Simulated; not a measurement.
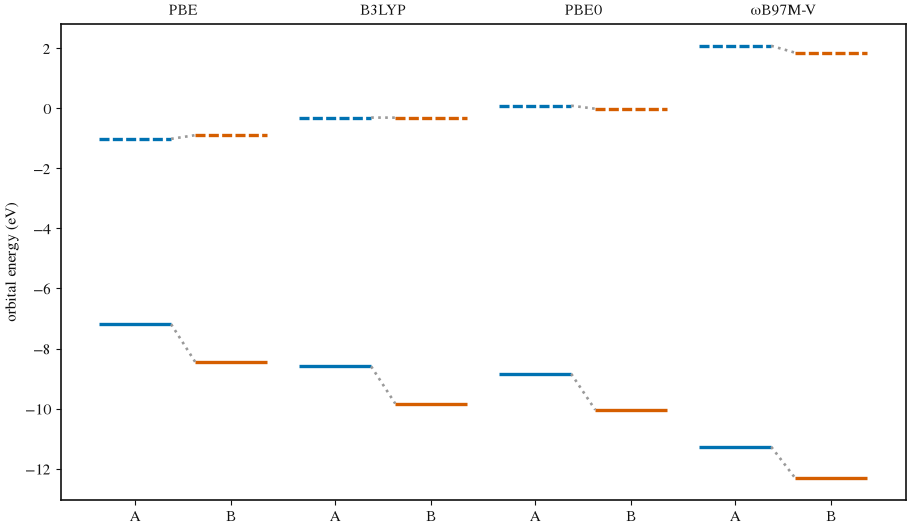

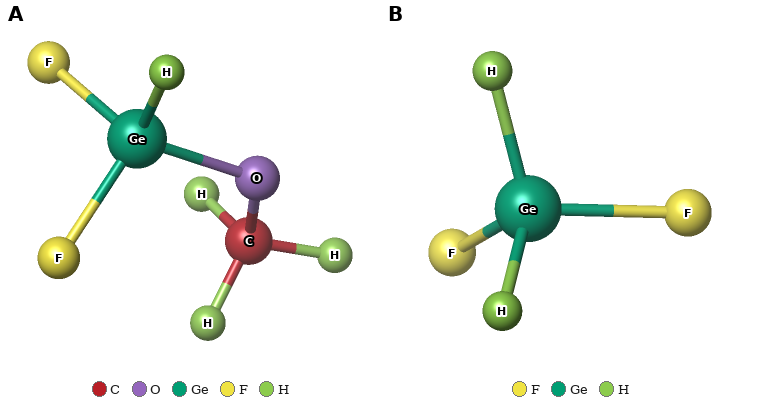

One change: A, CH₄F₂GeO (SMILES C[O][GeH]([F])[F]), becomes B, GeH₂F₂ (SMILES [F][GeH2][F]). CH₃O (bound through O) on Ge is replaced by H. HOMO (solid) and LUMO (dashed) computed in def2-TZVPP at PBE0-D4/def2-TZVP geometries, both minima by their frequencies, gas phase. Empty levels above zero depend strongly on the basis.

Question: What does the change do to HOMO and LUMO?

Answer: PBE: the HOMO falls by 1.25 eV, the LUMO rises by 0.12 eV, and the separation goes from 6.17 to 7.55 eV. B3LYP: the HOMO falls by 1.24 eV, the LUMO hardly moves, and the separation goes from 8.28 to 9.52 eV. PBE0: the HOMO falls by 1.20 eV, the LUMO falls by 0.10 eV, and the separation goes from 8.93 to 10.02 eV. ωB97M-V: the HOMO falls by 1.04 eV, the LUMO falls by 0.23 eV, and the separation goes from 13.35 to 14.17 eV.

Question: Do the functionals agree on the effect?

Answer: Not on every direction; the HOMO shift lies between −1.25 and −1.04 eV and the LUMO shift between −0.23 and 0.12 eV, while the separations themselves differ by up to 7.2 eV between functionals.

Known limits of this run: one conformer of each flexible molecule.
